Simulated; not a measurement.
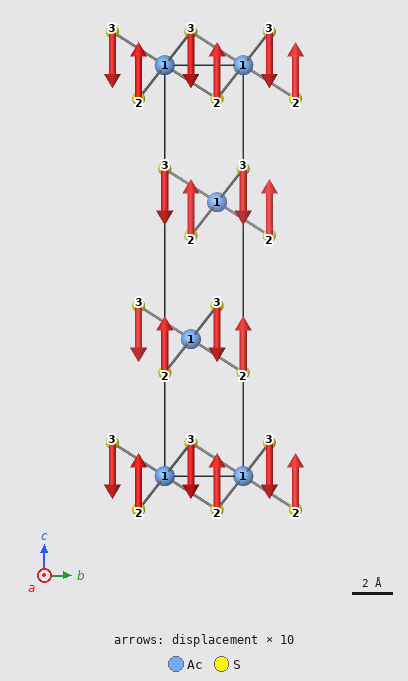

This is a relaxation of a crystal of AcS2 (built on the CdCl2 type) (coarse preliminary run). The starting structure is drawn; red arrows show the displacements (the part carried along by the change of the cell is left out), magnified 10 times.

A ball-and-stick model of the conventional cell (3 times the calculation's cell), seen along the a axis. Lengths and directions refer to the drawn axes.

All numbers below come from DFT PBE, scalar-relativistic, plane waves, PAW. Set-up: plane-wave cutoff 600 eV; k-point mesh 6 × 6 × 6; occupations gaussian; smearing width 0.05 eV; no spin polarisation; cell relaxed at fixed volume; force threshold 0.04 eV/Å; at most 40 steps.

**Atoms of which element are displaced furthest, and by how much?**

Sulfur: up to 0.28 Å, against 0.00 Å for actinium.

**Describe the change and its energy.**

The largest moves relative to the cell, 0.28 Å, are those of S2 and S3. S2 goes along +c. Ac stays in place. The drawn cell changes at constant volume: a = b 4.542 → 4.617 Å (+1.7 %), c 20.597 → 19.930 Å (−3.2 %). Some distances before and after: Ac1–S2 3.112 → 2.982 Å. Among the angles between lasting bonds that change: S2–Ac1–S2 93.7° → 101.4°, S2–Ac1–S3 86.3° → 78.6°, Ac1–S3–Ac1 93.7° → 101.4°. The space group stays R-3m (No. 166). After 3 accepted moves (4 points after the start) the energy has fallen by 114 meV per atom. The largest force component goes from 1.1 to 0.0089 eV/Å. Pressure: −3.96 GPa at the start and −0.39 GPa at the end. At 1 point the geometry stayed and the basis and grid were re-selected for the new cell (energy shift of less than 0.05 meV per atom at most each time).

The PBE fixed-volume relaxation behind this (3 atoms in its input) took 52 s of wall time on 2 threads (processor not recorded). The program was a development build.
